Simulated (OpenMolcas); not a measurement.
## AsH$_{2}$ (charge +1): single-point calculation

System: AsH$_{2}$, charge +1.
Method: CASSCF/cc-pVTZ (OpenMolcas 26.06).

The geometry is that of the parent species in another charge or spin state. The geometry comes from this level: PBE0-D4/def2-TZVP.

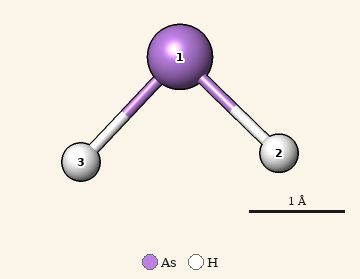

**Figure 1.** The structure as given in the input (ball-and-stick view, seen at a tilt; atoms are numbered from 1 in the order of the input). Bond lengths as drawn: As–H 1.53 Å.

**The input**
```
>>> EXPORT MOLCAS_PRINT=2

&GATEWAY
  BASLIB=$CurrDir
  COORD
  3
  angstrom
  As      -0.573310       0.327430      -0.274790
  H        0.680410       0.795730       0.459110
  H       -0.107090      -1.123160      -0.184320
  BASIS=cc-pVTZ
  GROUP=NoSym

&SEWARD

&RASSCF
  FILEORB=$CurrDir/step1.ScfOrb
  SPIN=1
  NACTEL=6 0 0
  INACTIVE=14
  RAS2=6
  ORBLISTING=Nothing
```

Hardware: 1 thread of Arm Neoverse V1, 112 GiB of memory available, shared host.

Launch command:
```bash
export MOLCAS_MEM=1860
pymolcas step2.input > step2.log
```

**Log**
```
--- Start Module: gateway ---

                                              &GATEWAY

                       available to each process: 1.9 GB of memory, 1 thread

 Basis Set     1 Label: AS.CC-PVTZ
 Basis set is read from library:.
 basistype.tbl is not found

 Basis Set     2 Label: H.CC-PVTZ
 Basis set is read from library:.
 basistype.tbl is not found

++    Symmetry information:
      ---------------------

                    Character Table for C1

                             E
                    a        1  x, y, xy, Rz, z, xz, Ry, yz, Rx, I
--

++    Basis set information:
      ----------------------

      Basis set label: AS.CC-PVTZ.........

      Electronic valence basis set:
      ------------------
      Associated Effective Charge  33.000000 au
      Associated Actual Charge     33.000000 au
      Nuclear Model: Point charge

      Shell  nPrim  nBasis  Cartesian Spherical Contaminant
         s      20       6        X
         p      13       5        X
         d       9       3                 X
         f       1       1                 X

      Basis set label: H.CC-PVTZ.........

      Electronic valence basis set:
      ------------------
      Associated Effective Charge   1.000000 au
      Associated Actual Charge      1.000000 au
      Nuclear Model: Point charge

      Shell  nPrim  nBasis  Cartesian Spherical Contaminant
         s       5       3        X
         p       2       2        X
         d       1       1                 X
--

++    Molecular structure info:
      -------------------------

                    ************************************************
                    **** Cartesian Coordinates / bohr, angstrom ****
                    ************************************************

     Center  Label                x              y              z                     x              y              z
        1      AS1             -1.083399       0.618753      -0.519278             -0.573310       0.327430      -0.274790
        2      H2               1.285789       1.503712       0.867592              0.680410       0.795730       0.459110
        3      H3              -0.202371      -2.122465      -0.348314             -0.107090      -1.123160      -0.184320

                    ***************************************
                    *    InterNuclear Distances / bohr    *
                    ***************************************

               1 AS1           2 H2            3 H3
    1 AS1      0.000000
    2 H2       2.884373        0.000000
    3 H3       2.884391        4.103925        0.000000

                    *******************************************
                    *    InterNuclear Distances / angstrom    *
                    *******************************************

               1 AS1           2 H2            3 H3
    1 AS1      0.000000
    2 H2       1.526345        0.000000
    3 H3       1.526354        2.171704        0.000000

                    **************************************
                    *    Valence Bond Angles / degree    *
                    **************************************
                          Atom centers                 Phi
                      2 H2       1 AS1      3 H3        90.70
--

            Nuclear Potential Energy             23.12551723 au

--- Stop Module: gateway /rc=_RC_ALL_IS_WELL_ ---

--- Start Module: seward ---

                                              &SEWARD

                       available to each process: 1.9 GB of memory, 1 thread

               SEWARD will generate:
                  Multipole Moment integrals up to order  2
                  Kinetic Energy integrals
                  Nuclear Attraction integrals (point charge)
                  One-Electron Hamiltonian integrals
                  Velocity integrals
                  Orbital angular momentum around ( -1.0408   0.5944  -0.4989 )
                  Velocity quadrupole around ( -1.0408   0.5944  -0.4989 )
                  Two-Electron Repulsion integrals

                   Integrals are discarded if absolute value <: 1.00E-14
                   Integral cutoff threshold is set to       <: 1.00E-16

            Nuclear Potential Energy             23.12551723 au

      Basis set specifications :
      Symmetry species         a
      Basis functions           71

--- Stop Module: seward /rc=_RC_ALL_IS_WELL_ ---
--- Module seward spent 1 second ---

--- Start Module: rasscf ---

                                              &RASSCF

                       available to each process: 1.9 GB of memory, 1 thread

      Header of the ONEINT file:
      --------------------------

      OrdInt status: non-squared

      Cartesian coordinates in angstrom:
      -----------------------------------------------------
      No.  Label        X            Y            Z
      -----------------------------------------------------
       1   AS1       -0.57331000   0.32743000  -0.27479000
       2   H2         0.68041000   0.79573000   0.45911000
       3   H3        -0.10709000  -1.12316000  -0.18432000
      -----------------------------------------------------
      Nuclear repulsion energy =   23.12551723

++    Wave function specifications:
      -----------------------------

      Number of closed shell electrons          28
      Number of electrons in active shells       6
      Max number of holes in RAS1 space          0
      Max nr of electrons in RAS3 space          0
      Number of inactive orbitals               14
      Number of active orbitals                  6
      Number of secondary orbitals              51
      Spin quantum number                      0.0
      State symmetry                             1
--

++    Orbital specifications:
      -----------------------

      Symmetry species                           1
                                                 a
      Frozen orbitals                            0
      Inactive orbitals                         14
      Active orbitals                            6
      RAS1 orbitals                              0
      RAS2 orbitals                              6
      RAS3 orbitals                              0
      Secondary orbitals                        51
      Deleted orbitals                           0
      Number of basis functions                 71
--

++    CI expansion specifications:
      ----------------------------

      Number of CSFs                           175
      Number of spin combinations              210
      Number of determinants                   400
      Number of root(s) required                 1
      Root chosen for geometry opt.              1
      CI root used                               1

      highest root included in the CI            1
      max. size of the explicit Hamiltonian    175
--

++    Optimization specifications:
      ----------------------------

      RASSCF algorithm: Conventional
      Maximum number of macro iterations       200
      Maximum number of SX iterations          100
      Threshold for RASSCF energy            1.000E-08
      Threshold for max MO rotation          1.000E-01
      Threshold for max BLB element          1.000E-04
      Level shift parameter                  5.000E-01
      Make Quasi-Newton update
--

      The MO-coefficients are taken from the file:
      step1.ScfOrb
      Title: SCF orbitals

      Total molecular charge    1.00

      ************************************************************************************************************************
      *                                            Wave function control section                                             *
      ************************************************************************************************************************

                                         RASSCF iterations: Energy and convergence statistics
                                         ----------------------------------------------------

          iter iter root      energy       change     param      element    value   shift minimum  type update hh:mm:ss
 Nr of preliminary CI iterations:   1
      Total energies have been shifted. Add                -2000.00 au
        1   1   14    1  -235.07415451    0.00E+00   4.70E-01*  19  28 1  1.01E-02*  0.00   0.00    SX    NO    0:00:00
        2   1    9    1  -235.10566288   -3.15E-02* -8.06E-02   16  31 1  1.49E-02*  0.00   0.00    SX    NO    0:00:00
        3   1    9    1  -235.10956767   -3.90E-03* -4.14E-02   16  54 1 -3.97E-03*  0.00   0.00    SX    NO    0:00:00
        4   1    8    1  -235.11052252   -9.55E-04*  2.59E-02   19  31 1 -1.86E-03*  0.00   0.00    SX    NO    0:00:00
        5   1    8    1  -235.11080689   -2.84E-04*  2.92E-02   16  31 1 -1.13E-03*  0.00   2.26    LS   YES    0:00:00
        6   1    7    1  -235.11093428   -1.27E-04*  7.21E-03   16  31 1 -1.64E-03*  0.00   1.13    QN   YES    0:00:00
        7   1    6    1  -235.11094431   -1.00E-05* -3.70E-03   16  31 1 -5.65E-04*  0.00   1.42    QN   YES    0:00:00
        8   1    6    1  -235.11094651   -2.21E-06*  8.84E-04   11  42 1 -1.39E-04*  0.00   1.09    QN   YES    0:00:00
        9   1    6    1  -235.11094681   -2.98E-07* -9.43E-04   16  31 1  9.12E-05   0.00   1.50    QN   YES    0:00:00
       10   1    5    1  -235.11094694   -1.29E-07* -5.87E-04   16  31 1  2.41E-05   0.00   1.31    QN   YES    0:00:00
       11   1    5    1  -235.11094697   -3.16E-08*  4.22E-04   15  30 1  2.04E-05   0.00   1.52    QN   YES    0:00:00
       12   1    4    1  -235.11094698   -1.10E-08* -1.67E-04   16  31 1 -1.26E-05   0.00   1.32    QN   YES    0:00:00
       13   1    4    1  -235.11094698   -2.19E-09  -6.58E-05   17  30 1 -4.13E-06   0.00   1.35    QN   YES    0:00:00
      Convergence after 13 iterations
       14   1    4    1  -235.11094699   -4.54E-10  -6.58E-05   15  30 1 -1.93E-06   0.00   1.35    QN   YES    0:00:00

      ************************************************************************************************************************
                                                      Wave function printout:
                       occupation of active orbitals, and spin coupling of open shells (u,d: Spin up or down)
      ************************************************************************************************************************

      Note: transformation to natural orbitals
      has been made, which may change the order of the CSFs.

      printout of CI-coefficients larger than  0.05 for root  1
      energy=   -2235.110947
      conf/sym  111111     Coeff  Weight
             1  222000  -0.96939 0.93971
            11  220200   0.16948 0.02872
            13  220020   0.05280 0.00279
            21  2ud0ud   0.07135 0.00509
            31  202020   0.08084 0.00654
            34  202002   0.05345 0.00286
            39  ud20ud   0.08218 0.00675

      Natural orbitals and occupation numbers for root  1
      sym 1:   1.983232   1.967931   1.926251   0.063039   0.033904   0.025644

      ************************************************************************************************************************
      *                                                    Final results                                                     *
      ************************************************************************************************************************

++    Final optimization conditions:
      ------------------------------

      Average CI energy                           -2235.11094699
      RASSCF energy for state  1                  -2235.11094699
      Super-CI energy                                -0.00000000
      RASSCF energy change                           -0.00000000
      Max change in MO coefficients               4.206E-05
      Max non-diagonal density matrix element    -6.576E-05
      Maximum BLB matrix element                 -1.931E-06
      (orbital pair  15,  30 in symmetry   1)
      Norm of electronic gradient            4.995E-06
--

      Final state energy(ies):
      ------------------------

::    RASSCF root number  1 Total energy:  -2235.11094699
      Von Neumann Entropy (Root   1) =  0.42471

      Mulliken population analysis for root number:  1
      -----------------------------------------------

++    Molecular charges:
      ------------------

      Mulliken charges per centre
      ---------------------------

                AS1     H2      H3
      Total   32.1934  0.9033  0.9033

      N-E      0.8066  0.0967  0.0967

      Total electronic charge=   34.000000

      Total            charge=    1.000000
--

      Expectation values of various properties for root number:  1
      -----------------------------------------------------------

++    Molecular properties:
      ---------------------

      Charge (e):
                      =    1.0000
      Dipole Moment (debye):
      Origin of the operator (angstrom)=   -0.5508    0.3146   -0.2640
                   X=  8.4010E-01               Y= -4.7979E-01               Z=  4.0266E-01           Total=  1.0479E+00
      Center of Charge (angstrom)
                     X=   -0.37587573               Y=    0.21467305               Z=   -0.18015927
      Quadrupole Moment (debye*angstrom):
      Origin of the operator (angstrom)=   -0.5508    0.3146   -0.2640
                  XX= -1.5128E+01              XY=  4.7168E-01              XZ= -9.4454E-01              YY= -1.4967E+01
                  YZ=  6.8304E-02              ZZ= -1.3798E+01
      In traceless form (debye*angstrom)
                  XX= -7.4554E-01              XY=  7.0752E-01              XZ= -1.4168E+00              YY= -5.0383E-01
                  YZ=  1.0246E-01              ZZ=  1.2494E+00
--

      Average orbitals are written to the RASORB file
      Natural orbitals for root   1 are written to the RASORB.1 file
      Spin density orbitals for root   1 are written to the SPDORB.1 file

--- Stop Module: rasscf /rc=_RC_ALL_IS_WELL_ ---
--- Module rasscf spent 3 seconds ---

.##################.
.# Happy landing! #.
.##################.

    Timing: Wall=4.88 User=3.92 System=0.95
```

**Summary**

```json
{"quantity": "outcome", "value": "converged"}
{"quantity": "total energy", "value": "−2235.110947 hartree"}
{"quantity": "CASSCF energy", "value": "−2235.110947 hartree"}
{"quantity": "basis functions", "value": "71"}
{"quantity": "wall time", "value": "5.4 s"}
{"quantity": "peak memory", "value": "0.42 GiB"}
```

**Notes**

Also noted for this run: an active orbital turned away from the chosen space.
